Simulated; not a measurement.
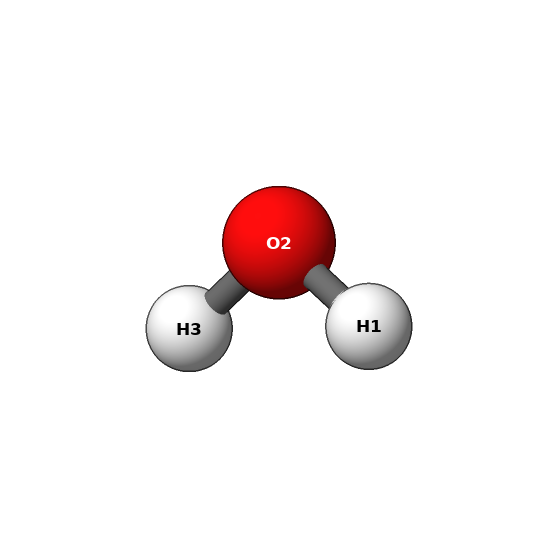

The questions are on Mulliken charges. Computed geometry: PBE0-D4/def2-TZVP optimisation. Level of theory: RKS PBE0-D4/def2-TZVP.

List the Mulliken charges.

```tsv
atom	value (e)
H1	0.32
O2	−0.65
H3	0.32
```

Mulliken values depend strongly on the basis set and can even reverse the polarity of a bond.

The PBE0-D4/def2-TZVP vibrational analysis behind this (3 atoms in its input) took 0.62 s on 4 threads of AMD EPYC 7R13. The host was shared, and the program was a development build.
